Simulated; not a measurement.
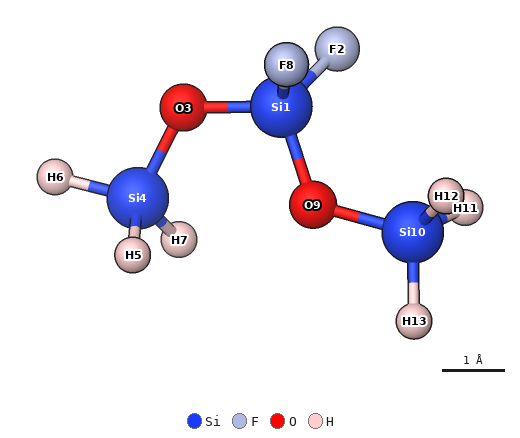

Figure 1. The starting structure (ball-and-stick view, seen at a tilt; atoms are numbered from 1 in the order of the input). Bond lengths as drawn: F–Si 1.63 Å, H–Si 1.45 Å and O–Si 1.67 to 1.70 Å.

## Molecular dynamics of Si$_{3}$H$_{6}$O$_{2}$F$_{2}$ (part 1 of 5)

Si$_{3}$H$_{6}$O$_{2}$F$_{2}$, computed with RKS B3LYP/STO-3G.

It belongs to a series of runs on one base structure; here: dynamics from the start. Figures and captions count atoms from 1; the log counts them from 0 in places.

Output:
```
Engine: dft, aarch64-unknown-linux-gnu
Functional definition: B3LYP
  parameter a0 = 0.2
  parameter ax = 0.72
  parameter ac = 0.81
  exchange = (1 - a0 - ax)*slater_x + ax*b88_x + a0*exact_x
  correlation = (1 - ac)*vwn_rpa_c + ac*lyp_c
736 factors; integrals over basis functions are off by at most 1.0e-5 eV
mean field evaluation 1: about -32845.5009 eV, gradient 4.2e1 eV
mean field evaluation 2: about -32846.0923 eV, gradient 4.3e1 eV
mean field evaluation 4: about -32851.6624 eV, gradient 1.3e0 eV
mean field evaluation 8: about -32851.6543 eV, gradient 1.4e-2 eV
mean field -32851.65427382 eV, -1207.2760269120 hartree, gradient 1.2e-5 eV, S^2 0.000000; 0 other end points of the search recorded, 0 dependent functions left out
the calculation of the forces begins
reference -32851.65448745 eV, -1207.2760347627 hartree; 41, 41 occupied and 12, 12 virtual orbitals, 736 factors
md step     0: t =     0.00 fs  T =  2000.0 K (target 2000.0 K)  F+E_penalty+E_count = -32851.65427382 eV  E_kin = 2.843720 eV  conserved = -32848.81055385 eV  (23 SCF iters)
these checks for a lower state are left out or cut short: starts, cluster_reference, orbital_swaps, neighbouring_geometries, increment
736 factors; integrals over basis functions are off by at most 1.1e-5 eV
mean field evaluation 16: about -32851.6178 eV, gradient 5.5e-3 eV
mean field -32851.60436595 eV, -1207.2741928313 hartree, gradient 8.5e-5 eV, S^2 0.000000; 0 other end points of the search recorded, 0 dependent functions left out
the calculation of the forces begins
reference -32851.60457891 eV, -1207.2742006576 hartree; 41, 41 occupied and 12, 12 virtual orbitals, 736 factors
md step     1: t =     0.50 fs  T =  1965.3 K (target 2000.0 K)  F+E_penalty+E_count = -32851.60436595 eV  E_kin = 2.794397 eV  conserved = -32848.80996947 eV  (23 SCF iters)
[... from here on the SCF iterations and repeated set-up lines of each step are left out, up to the last step ...]
md step     2: t =     1.00 fs  T =  1868.2 K (target 2000.0 K)  F+E_penalty+E_count = -32851.46454665 eV  E_kin = 2.656275 eV  conserved = -32848.80827539 eV  (24 SCF iters)
md step     3: t =     1.50 fs  T =  1727.0 K (target 2000.0 K)  F+E_penalty+E_count = -32851.26136325 eV  E_kin = 2.455521 eV  conserved = -32848.80585774 eV  (24 SCF iters)
md step     4: t =     2.00 fs  T =  1567.8 K (target 2000.0 K)  F+E_penalty+E_count = -32851.03247481 eV  E_kin = 2.229149 eV  conserved = -32848.80336778 eV  (23 SCF iters)
md step     5: t =     2.50 fs  T =  1417.2 K (target 2000.0 K)  F+E_penalty+E_count = -32850.81658011 eV  E_kin = 2.015130 eV  conserved = -32848.80153876 eV  (27 SCF iters)
md step     6: t =     3.00 fs  T =  1295.2 K (target 2000.0 K)  F+E_penalty+E_count = -32850.64229625 eV  E_kin = 1.841599 eV  conserved = -32848.80085626 eV  (26 SCF iters)
md step     7: t =     3.50 fs  T =  1209.5 K (target 2000.0 K)  F+E_penalty+E_count = -32850.52077771 eV  E_kin = 1.719721 eV  conserved = -32848.80131194 eV  (26 SCF iters)
md step     8: t =     4.00 fs  T =  1155.9 K (target 2000.0 K)  F+E_penalty+E_count = -32850.44562097 eV  E_kin = 1.643549 eV  conserved = -32848.80245209 eV  (26 SCF iters)
md step     9: t =     4.50 fs  T =  1122.7 K (target 2000.0 K)  F+E_penalty+E_count = -32850.39942150 eV  E_kin = 1.596272 eV  conserved = -32848.80368256 eV  (26 SCF iters)
md step    10: t =     5.00 fs  T =  1096.3 K (target 2000.0 K)  F+E_penalty+E_count = -32850.36265843 eV  E_kin = 1.558796 eV  conserved = -32848.80458032 eV  (27 SCF iters)
md step    11: t =     5.50 fs  T =  1066.4 K (target 2000.0 K)  F+E_penalty+E_count = -32850.32033232 eV  E_kin = 1.516251 eV  conserved = -32848.80501319 eV  (27 SCF iters)
md step    12: t =     6.00 fs  T =  1027.2 K (target 2000.0 K)  F+E_penalty+E_count = -32850.26441362 eV  E_kin = 1.460521 eV  conserved = -32848.80506698 eV  (27 SCF iters)
md step    13: t =     6.50 fs  T =   977.3 K (target 2000.0 K)  F+E_penalty+E_count = -32850.19298864 eV  E_kin = 1.389540 eV  conserved = -32848.80488979 eV  (27 SCF iters)
md step    14: t =     7.00 fs  T =   918.1 K (target 2000.0 K)  F+E_penalty+E_count = -32850.10827332 eV  E_kin = 1.305430 eV  conserved = -32848.80457192 eV  (24 SCF iters)
md step    15: t =     7.50 fs  T =   853.3 K (target 2000.0 K)  F+E_penalty+E_count = -32850.01534853 eV  E_kin = 1.213290 eV  conserved = -32848.80408868 eV  (24 SCF iters)
md step    16: t =     8.00 fs  T =   788.7 K (target 2000.0 K)  F+E_penalty+E_count = -32849.92242962 eV  E_kin = 1.121436 eV  conserved = -32848.80333790 eV  (23 SCF iters)
md step    17: t =     8.50 fs  T =   733.2 K (target 2000.0 K)  F+E_penalty+E_count = -32849.84211314 eV  E_kin = 1.042521 eV  conserved = -32848.80225998 eV  (24 SCF iters)
md step    18: t =     9.00 fs  T =   699.0 K (target 2000.0 K)  F+E_penalty+E_count = -32849.79181850 eV  E_kin = 0.993823 eV  conserved = -32848.80100018 eV  (24 SCF iters)
md step    19: t =     9.50 fs  T =   699.5 K (target 2000.0 K)  F+E_penalty+E_count = -32849.79118801 eV  E_kin = 0.994574 eV  conserved = -32848.79998041 eV  (24 SCF iters)
md step    20: t =    10.00 fs  T =   745.2 K (target 2000.0 K)  F+E_penalty+E_count = -32849.85559055 eV  E_kin = 1.059612 eV  conserved = -32848.79975172 eV  (23 SCF iters)
md step    21: t =    10.50 fs  T =   838.1 K (target 2000.0 K)  F+E_penalty+E_count = -32849.98803565 eV  E_kin = 1.191636 eV  conserved = -32848.80065449 eV  (23 SCF iters)
md step    22: t =    11.00 fs  T =   968.2 K (target 2000.0 K)  F+E_penalty+E_count = -32850.17434973 eV  E_kin = 1.376635 eV  conserved = -32848.80255728 eV  (24 SCF iters)
md step    23: t =    11.50 fs  T =  1115.4 K (target 2000.0 K)  F+E_penalty+E_count = -32850.38525975 eV  E_kin = 1.585905 eV  conserved = -32848.80491306 eV  (23 SCF iters)
md step    24: t =    12.00 fs  T =  1254.7 K (target 2000.0 K)  F+E_penalty+E_count = -32850.58459248 eV  E_kin = 1.783947 eV  conserved = -32848.80705518 eV  (23 SCF iters)
md step    25: t =    12.50 fs  T =  1363.2 K (target 2000.0 K)  F+E_penalty+E_count = -32850.73938764 eV  E_kin = 1.938311 eV  conserved = -32848.80846256 eV  (23 SCF iters)
md step    26: t =    13.00 fs  T =  1426.0 K (target 2000.0 K)  F+E_penalty+E_count = -32850.82801490 eV  E_kin = 2.027623 eV  conserved = -32848.80885004 eV  (23 SCF iters)
md step    27: t =    13.50 fs  T =  1439.0 K (target 2000.0 K)  F+E_penalty+E_count = -32850.84469729 eV  E_kin = 2.046116 eV  conserved = -32848.80817006 eV  (26 SCF iters)
md step    28: t =    14.00 fs  T =  1409.7 K (target 2000.0 K)  F+E_penalty+E_count = -32850.80024669 eV  E_kin = 2.004374 eV  conserved = -32848.80661637 eV  (26 SCF iters)
md step    29: t =    14.50 fs  T =  1354.7 K (target 2000.0 K)  F+E_penalty+E_count = -32850.71892835 eV  E_kin = 1.926190 eV  conserved = -32848.80463167 eV  (27 SCF iters)
md step    30: t =    15.00 fs  T =  1295.3 K (target 2000.0 K)  F+E_penalty+E_count = -32850.63151754 eV  E_kin = 1.841716 eV  conserved = -32848.80282853 eV  (27 SCF iters)
md step    31: t =    15.50 fs  T =  1250.7 K (target 2000.0 K)  F+E_penalty+E_count = -32850.56592197 eV  E_kin = 1.778299 eV  conserved = -32848.80177112 eV  (27 SCF iters)
md step    32: t =    16.00 fs  T =  1232.3 K (target 2000.0 K)  F+E_penalty+E_count = -32850.53863509 eV  E_kin = 1.752195 eV  conserved = -32848.80171686 eV  (26 SCF iters)
md step    33: t =    16.50 fs  T =  1241.1 K (target 2000.0 K)  F+E_penalty+E_count = -32850.55078105 eV  E_kin = 1.764710 eV  conserved = -32848.80250509 eV  (27 SCF iters)
md step    34: t =    17.00 fs  T =  1269.0 K (target 2000.0 K)  F+E_penalty+E_count = -32850.59040281 eV  E_kin = 1.804370 eV  conserved = -32848.80367664 eV  (27 SCF iters)
md step    35: t =    17.50 fs  T =  1303.5 K (target 2000.0 K)  F+E_penalty+E_count = -32850.63920326 eV  E_kin = 1.853369 eV  conserved = -32848.80475321 eV  (26 SCF iters)
md step    36: t =    18.00 fs  T =  1332.4 K (target 2000.0 K)  F+E_penalty+E_count = -32850.67976009 eV  E_kin = 1.894556 eV  conserved = -32848.80546280 eV  (27 SCF iters)
md step    37: t =    18.50 fs  T =  1347.4 K (target 2000.0 K)  F+E_penalty+E_count = -32850.69990553 eV  E_kin = 1.915777 eV  conserved = -32848.80578135 eV  (26 SCF iters)
md step    38: t =    19.00 fs  T =  1343.8 K (target 2000.0 K)  F+E_penalty+E_count = -32850.69344223 eV  E_kin = 1.910686 eV  conserved = -32848.80584237 eV  (24 SCF iters)
md step    39: t =    19.50 fs  T =  1320.3 K (target 2000.0 K)  F+E_penalty+E_count = -32850.65847734 eV  E_kin = 1.877225 eV  conserved = -32848.80578997 eV  (26 SCF iters)
md step    40: t =    20.00 fs  T =  1277.0 K (target 2000.0 K)  F+E_penalty+E_count = -32850.59545913 eV  E_kin = 1.815774 eV  conserved = -32848.80567105 eV  (27 SCF iters)
md step    41: t =    20.50 fs  T =  1215.7 K (target 2000.0 K)  F+E_penalty+E_count = -32850.50654427 eV  E_kin = 1.728558 eV  conserved = -32848.80539439 eV  (26 SCF iters)
md step    42: t =    21.00 fs  T =  1140.0 K (target 2000.0 K)  F+E_penalty+E_count = -32850.39691048 eV  E_kin = 1.620923 eV  conserved = -32848.80477468 eV  (27 SCF iters)
md step    43: t =    21.50 fs  T =  1057.6 K (target 2000.0 K)  F+E_penalty+E_count = -32850.27730932 eV  E_kin = 1.503746 eV  conserved = -32848.80367164 eV  (28 SCF iters)
md step    44: t =    22.00 fs  T =   981.1 K (target 2000.0 K)  F+E_penalty+E_count = -32850.16577484 eV  E_kin = 1.394961 eV  conserved = -32848.80218275 eV  (28 SCF iters)
md step    45: t =    22.50 fs  T =   926.7 K (target 2000.0 K)  F+E_penalty+E_count = -32850.08573492 eV  E_kin = 1.317567 eV  conserved = -32848.80075263 eV  (28 SCF iters)
md step    46: t =    23.00 fs  T =   909.3 K (target 2000.0 K)  F+E_penalty+E_count = -32850.05910321 eV  E_kin = 1.292858 eV  conserved = -32848.80003541 eV  (28 SCF iters)
md step    47: t =    23.50 fs  T =   936.2 K (target 2000.0 K)  F+E_penalty+E_count = -32850.09656767 eV  E_kin = 1.331109 eV  conserved = -32848.80049920 eV  (28 SCF iters)
md step    48: t =    24.00 fs  T =  1002.2 K (target 2000.0 K)  F+E_penalty+E_count = -32850.19074348 eV  E_kin = 1.425048 eV  conserved = -32848.80208602 eV  (28 SCF iters)
md step    49: t =    24.50 fs  T =  1090.6 K (target 2000.0 K)  F+E_penalty+E_count = -32850.31704830 eV  E_kin = 1.550704 eV  conserved = -32848.80423120 eV  (28 SCF iters)
md step    50: t =    25.00 fs  T =  1178.3 K (target 2000.0 K)  F+E_penalty+E_count = -32850.44208649 eV  E_kin = 1.675435 eV  conserved = -32848.80620049 eV  (28 SCF iters)
md step    51: t =    25.50 fs  T =  1244.0 K (target 2000.0 K)  F+E_penalty+E_count = -32850.53479365 eV  E_kin = 1.768732 eV  conserved = -32848.80742106 eV  (28 SCF iters)
md step    52: t =    26.00 fs  T =  1273.7 K (target 2000.0 K)  F+E_penalty+E_count = -32850.57539390 eV  E_kin = 1.811044 eV  conserved = -32848.80762752 eV  (27 SCF iters)
md step    53: t =    26.50 fs  T =  1264.7 K (target 2000.0 K)  F+E_penalty+E_count = -32850.55980869 eV  E_kin = 1.798210 eV  conserved = -32848.80684511 eV  (28 SCF iters)
md step    54: t =    27.00 fs  T =  1224.6 K (target 2000.0 K)  F+E_penalty+E_count = -32850.49940389 eV  E_kin = 1.741258 eV  conserved = -32848.80535830 eV  (27 SCF iters)
md step    55: t =    27.50 fs  T =  1169.0 K (target 2000.0 K)  F+E_penalty+E_count = -32850.41663882 eV  E_kin = 1.662128 eV  conserved = -32848.80364951 eV  (27 SCF iters)
md step    56: t =    28.00 fs  T =  1115.7 K (target 2000.0 K)  F+E_penalty+E_count = -32850.33765930 eV  E_kin = 1.586403 eV  conserved = -32848.80226916 eV  (24 SCF iters)
md step    57: t =    28.50 fs  T =  1079.6 K (target 2000.0 K)  F+E_penalty+E_count = -32850.28385246 eV  E_kin = 1.535057 eV  conserved = -32848.80164562 eV  (26 SCF iters)
md step    58: t =    29.00 fs  T =  1067.7 K (target 2000.0 K)  F+E_penalty+E_count = -32850.26529615 eV  E_kin = 1.518089 eV  conserved = -32848.80189149 eV  (27 SCF iters)
md step    59: t =    29.50 fs  T =  1077.9 K (target 2000.0 K)  F+E_penalty+E_count = -32850.27880554 eV  E_kin = 1.532577 eV  conserved = -32848.80278433 eV  (28 SCF iters)
md step    60: t =    30.00 fs  T =  1101.2 K (target 2000.0 K)  F+E_penalty+E_count = -32850.31108682 eV  E_kin = 1.565682 eV  conserved = -32848.80389828 eV  (28 SCF iters)
md step    61: t =    30.50 fs  T =  1125.7 K (target 2000.0 K)  F+E_penalty+E_count = -32850.34498189 eV  E_kin = 1.600653 eV  conserved = -32848.80484210 eV  (28 SCF iters)
md step    62: t =    31.00 fs  T =  1141.2 K (target 2000.0 K)  F+E_penalty+E_count = -32850.36542926 eV  E_kin = 1.622620 eV  conserved = -32848.80541505 eV  (28 SCF iters)
md step    63: t =    31.50 fs  T =  1140.7 K (target 2010.6 K)  F+E_penalty+E_count = -32850.36274854 eV  E_kin = 1.621882 eV  conserved = -32848.80561816 eV  (28 SCF iters)
md step    64: t =    32.00 fs  T =  1121.3 K (target 2031.9 K)  F+E_penalty+E_count = -32850.33295143 eV  E_kin = 1.594303 eV  conserved = -32848.80556325 eV  (28 SCF iters)
md step    65: t =    32.50 fs  T =  1083.2 K (target 2053.2 K)  F+E_penalty+E_count = -32850.27638874 eV  E_kin = 1.540106 eV  conserved = -32848.80534519 eV  (28 SCF iters)
md step    66: t =    33.00 fs  T =  1028.7 K (target 2074.5 K)  F+E_penalty+E_count = -32850.19649107 eV  E_kin = 1.462675 eV  conserved = -32848.80497391 eV  (28 SCF iters)
md step    67: t =    33.50 fs  T =   962.5 K (target 2095.7 K)  F+E_penalty+E_count = -32850.09967385 eV  E_kin = 1.368499 eV  conserved = -32848.80434768 eV  (28 SCF iters)
md step    68: t =    34.00 fs  T =   891.9 K (target 2117.0 K)  F+E_penalty+E_count = -32849.99650538 eV  E_kin = 1.268211 eV  conserved = -32848.80338143 eV  (28 SCF iters)
md step    69: t =    34.50 fs  T =   828.1 K (target 2138.3 K)  F+E_penalty+E_count = -32849.90272297 eV  E_kin = 1.177501 eV  conserved = -32848.80212267 eV  (28 SCF iters)
md step    70: t =    35.00 fs  T =   784.8 K (target 2159.6 K)  F+E_penalty+E_count = -32849.83811484 eV  E_kin = 1.115879 eV  conserved = -32848.80087435 eV  (28 SCF iters)
md step    71: t =    35.50 fs  T =   775.0 K (target 2180.9 K)  F+E_penalty+E_count = -32849.82170899 eV  E_kin = 1.101924 eV  conserved = -32848.80014246 eV  (28 SCF iters)
md step    72: t =    36.00 fs  T =   806.0 K (target 2202.1 K)  F+E_penalty+E_count = -32849.86425140 eV  E_kin = 1.146027 eV  conserved = -32848.80036360 eV  (28 SCF iters)
md step    73: t =    36.50 fs  T =   875.2 K (target 2223.4 K)  F+E_penalty+E_count = -32849.96192898 eV  E_kin = 1.244404 eV  conserved = -32848.80159855 eV  (28 SCF iters)
md step    74: t =    37.00 fs  T =   969.4 K (target 2244.7 K)  F+E_penalty+E_count = -32850.09564404 eV  E_kin = 1.378418 eV  conserved = -32848.80346583 eV  (24 SCF iters)
md step    75: t =    37.50 fs  T =  1069.1 K (target 2266.0 K)  F+E_penalty+E_count = -32850.23678115 eV  E_kin = 1.520104 eV  conserved = -32848.80535500 eV  (28 SCF iters)
md step    76: t =    38.00 fs  T =  1154.2 K (target 2287.2 K)  F+E_penalty+E_count = -32850.35641270 eV  E_kin = 1.641077 eV  conserved = -32848.80671848 eV  (28 SCF iters)
md step    77: t =    38.50 fs  T =  1210.3 K (target 2308.5 K)  F+E_penalty+E_count = -32850.43376928 eV  E_kin = 1.720850 eV  conserved = -32848.80722423 eV  (28 SCF iters)
md step    78: t =    39.00 fs  T =  1232.3 K (target 2329.8 K)  F+E_penalty+E_count = -32850.46150050 eV  E_kin = 1.752103 eV  conserved = -32848.80676763 eV  (28 SCF iters)
md step    79: t =    39.50 fs  T =  1225.2 K (target 2351.1 K)  F+E_penalty+E_count = -32850.44713663 eV  E_kin = 1.742132 eV  conserved = -32848.80550446 eV  (28 SCF iters)
md step    80: t =    40.00 fs  T =  1202.9 K (target 2372.3 K)  F+E_penalty+E_count = -32850.41060429 eV  E_kin = 1.710418 eV  conserved = -32848.80382426 eV  (28 SCF iters)
md step    81: t =    40.50 fs  T =  1183.4 K (target 2393.6 K)  F+E_penalty+E_count = -32850.37808836 eV  E_kin = 1.682572 eV  conserved = -32848.80228483 eV  (28 SCF iters)
md step    82: t =    41.00 fs  T =  1182.9 K (target 2414.9 K)  F+E_penalty+E_count = -32850.37343955 eV  E_kin = 1.681931 eV  conserved = -32848.80142903 eV  (27 SCF iters)
md step    83: t =    41.50 fs  T =  1210.8 K (target 2436.2 K)  F+E_penalty+E_count = -32850.40995231 eV  E_kin = 1.721564 eV  conserved = -32848.80154491 eV  (27 SCF iters)
md step    84: t =    42.00 fs  T =  1266.0 K (target 2457.4 K)  F+E_penalty+E_count = -32850.48603645 eV  E_kin = 1.800068 eV  conserved = -32848.80252273 eV  (27 SCF iters)
md step    85: t =    42.50 fs  T =  1338.5 K (target 2478.7 K)  F+E_penalty+E_count = -32850.58684744 eV  E_kin = 1.903109 eV  conserved = -32848.80391632 eV  (27 SCF iters)
md step    86: t =    43.00 fs  T =  1413.5 K (target 2500.0 K)  F+E_penalty+E_count = -32850.69087654 eV  E_kin = 2.009738 eV  conserved = -32848.80519556 eV  (27 SCF iters)
md step    87: t =    43.50 fs  T =  1477.0 K (target 2521.3 K)  F+E_penalty+E_count = -32850.77788437 eV  E_kin = 2.100064 eV  conserved = -32848.80600300 eV  (27 SCF iters)
md step    88: t =    44.00 fs  T =  1519.6 K (target 2542.6 K)  F+E_penalty+E_count = -32850.83441588 eV  E_kin = 2.160662 eV  conserved = -32848.80626324 eV  (26 SCF iters)
md step    89: t =    44.50 fs  T =  1537.5 K (target 2563.8 K)  F+E_penalty+E_count = -32850.85520935 eV  E_kin = 2.186064 eV  conserved = -32848.80611935 eV  (26 SCF iters)
md step    90: t =    45.00 fs  T =  1531.1 K (target 2585.1 K)  F+E_penalty+E_count = -32850.84129614 eV  E_kin = 2.177008 eV  conserved = -32848.80579510 eV  (23 SCF iters)
md step    91: t =    45.50 fs  T =  1503.2 K (target 2606.4 K)  F+E_penalty+E_count = -32850.79681436 eV  E_kin = 2.137390 eV  conserved = -32848.80546257 eV  (24 SCF iters)
md step    92: t =    46.00 fs  T =  1457.1 K (target 2627.7 K)  F+E_penalty+E_count = -32850.72646282 eV  E_kin = 2.071801 eV  conserved = -32848.80517345 eV  (24 SCF iters)
md step    93: t =    46.50 fs  T =  1395.9 K (target 2648.9 K)  F+E_penalty+E_count = -32850.63468539 eV  E_kin = 1.984710 eV  conserved = -32848.80484873 eV  (24 SCF iters)
```

Time and hardware: the B3LYP/STO-3G dynamics run behind this (13 atoms in its input) took 15 min on one thread of Arm Neoverse V2, with a peak memory of 0.15 GiB. The command was `dft run input.yaml --threads 1 --pin off --max-ram 2048MiB --backend cpu --events-out ev --progress --plain --runs-dir out`. The host was shared, and the program was a development build.
